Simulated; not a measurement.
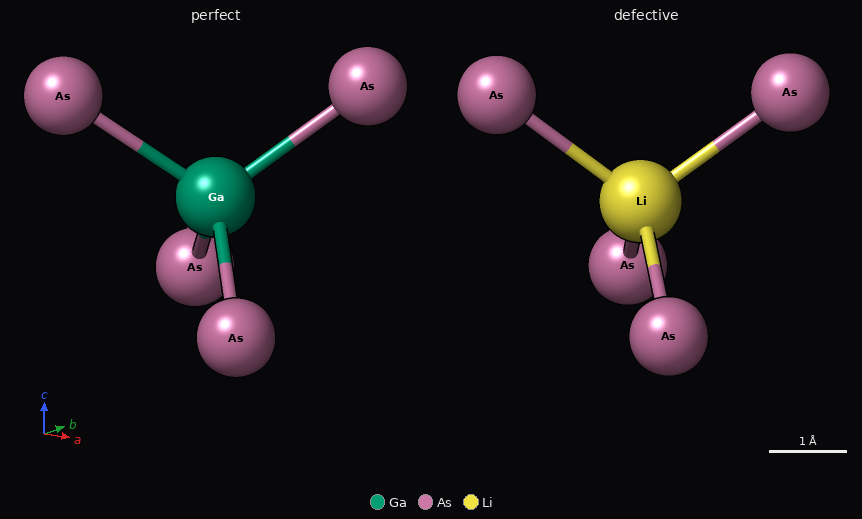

Left: perfect GaAs. Right: the same region with one point defect, after relaxing the atoms in a supercell of 64 sites. The picture is a ball-and-stick view of the atoms within 3.3 Å of one point, seen from a free direction.

Theory: DFT, PBEsol, PAW, plane waves. (plane-wave cutoff 420 eV; k-point mesh 1 × 1 × 1; mesh shifted by (0.25, 0.25, 0.25); collinear spin) Fermi-Dirac smearing of 0.01 eV. A uniform background neutralises the charged cell. The axes drawn are those of the host's conventional cell.

### What kind of defect was made?

A gallium atom is replaced by lithium.

The charge state of the cell is −1.

### What does the relaxation do around it?

In the host the Ga atom has 4 As at 2.45 Å; the Li atom ends with 4 As at 2.40 to 2.41 Å. Of the host's atoms, an arsenic atom moves furthest from its site, by 0.14 Å. The Li atom itself moves 0.09 Å from where it was put. The cell's net moment is 0.91 μB.

Limits of the set-up: the cell is charged, on a uniform background, and energies carry no finite-size correction.

A run of the PBEsol relaxation behind this (64 atoms in its input) took 6.6 s on one NVIDIA GB200 GPU, with 8 threads of Arm Neoverse V2. Command: `dft run in.yaml --threads 8 --pin off --max-ram 118750MiB --runs-dir r --events-out ev --progress --plain --backend cuda --devices 0, --max-vram 170GiB`. The machine was shared with other jobs. The program was a development build.
